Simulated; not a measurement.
# A vibronic line shape

A model of a colour centre with displaced harmonic modes; the modes are chosen for illustration and stand for no material. The left panel shows four vibrations and how strongly an electronic transition excites each, the right one the spectrum that follows at 400 K. The transition without any vibration lies at 1.849 eV (dashed).

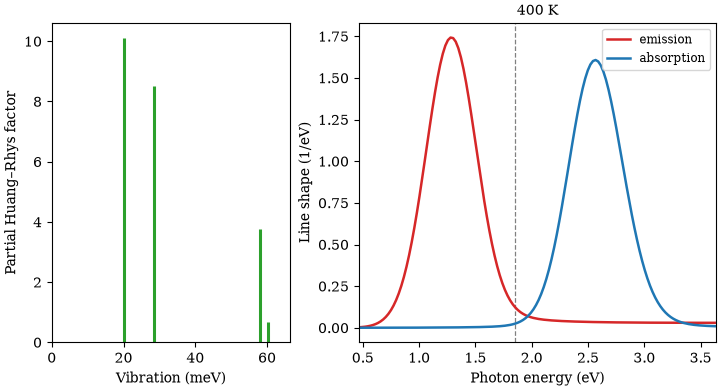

The Huang–Rhys factors add up to 23.08, the mean number of quanta that the transition leaves behind at low temperature. The mode at 28.4 meV carries the largest part of the relaxation energy, which is 0.70 eV in all. At absolute zero the zero-phonon line has a share exp(−23.08) = 9.5 × 10⁻¹¹ of the line shape, before the factor of the photon energy that emission and absorption add, so the spectrum is all sideband. Emission peaks at 1.279 eV and absorption at 2.567 eV, on either side of the zero-phonon line.

Values given without a source come from calculations.

Measured cost: 0.29 s on 1 thread of Arm Neoverse N1, shared host (sum-sidebands (post-processing)).
